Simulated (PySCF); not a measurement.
SiClF: EPR calculation

The run: EPR calculation of SiClF, multiplicity 3. Method and program: UKS BHandHLYP, IGLO-III on Cl F Si, non-relativistic, mean-field spin-orbit, GIAO (PySCF 2.14.0).

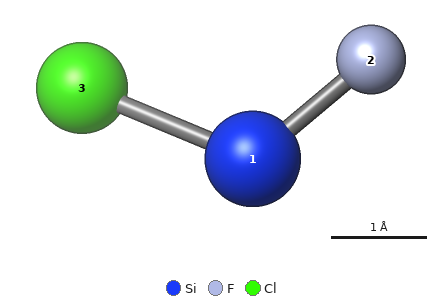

Fig. 1: The structure (ball-and-stick view, seen at a tilt; atoms are numbered from 1 in the order of the input). Bond lengths as drawn: Cl–Si 2.06 Å and F–Si 1.63 Å.

## Summary

| quantity | value |
| --- | --- |
| outcome | converged |
| total energy | −849.543097 hartree |
| ⟨S²⟩ | 2.004 |
| isotropic g | 2.0012 |
| hardware | 1 CPU thread, shared host |
| wall time | 15 s |
| peak memory | 0.38 GiB |

## Input
```
{"job": {"kind": "epr", "xc": "BHandHLYP"}, "charge": 0, "multiplicity": 3}
Si    -0.524945    -0.392781    -0.089923
F      0.806655    -1.087948    -0.723168
Cl    -0.287101     1.448355     0.806523
```

The first line tells a small driver script what to run in PySCF; the rest is the geometry in Å.

Run as:
```bash
OMP_NUM_THREADS=1 python <driver script> task.json out
```

## What the program printed
```
UKS, coarse grid
  cycle   1  E = -849.47250449  |g| = 4.11e-01
  cycle   2  E = -849.44991419  |g| = 5.43e-01
  cycle   3  E = -849.54190104  |g| = 4.00e-02
  cycle   4  E = -849.54278864  |g| = 2.19e-02
  cycle   5  E = -849.54307949  |g| = 5.99e-03
  cycle   6  E = -849.54312303  |g| = 1.82e-03
  cycle   7  E = -849.54313056  |g| = 5.78e-04
UKS, final grid
  cycle   1  E = -849.54309698  |g| = 3.60e-04
  cycle   2  E = -849.54309718  |g| = 2.31e-04
  cycle   3  E = -849.54309724  |g| = 1.32e-04
  cycle   4  E = -849.54309727  |g| = 4.40e-05
  cycle   5  E = -849.54309727  |g| = 1.16e-05
internal stability: stable
E = -849.54309727 Eh   <S^2> = 2.0040 (exact 2.0000)
g shifts (ppm)      1          2          3
  rmc          -202       -202       -202
  gc             44         38         28
  oz_so       -4405        145       1334
  total       -4562        -19       1160
hyperfine (MHz)  atom isotope    a_iso     a_fc   dipolar eigenvalues
    0  29Si    -951.83    -953.44    -91.75     12.98     78.77
    1   19F     220.06     218.05   -138.33     28.76    109.57
    2  35Cl      21.02      20.44    -25.24     -3.32     28.56
zero-field splitting (cm-1)  D = 0.2661  E = 0.0886  (spin-spin -0.2434, spin-orbit -0.4268)
```

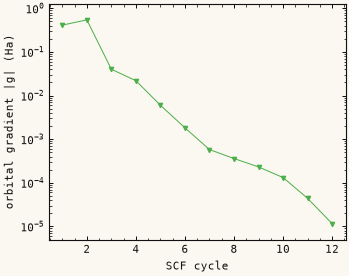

Fig. 2: Convergence of the self-consistent field: orbital gradient |g| against the SCF cycle. All cycles printed in the log are drawn one after another.

Hardware used: one thread of Arm Neoverse V2. The machine was shared with other jobs.
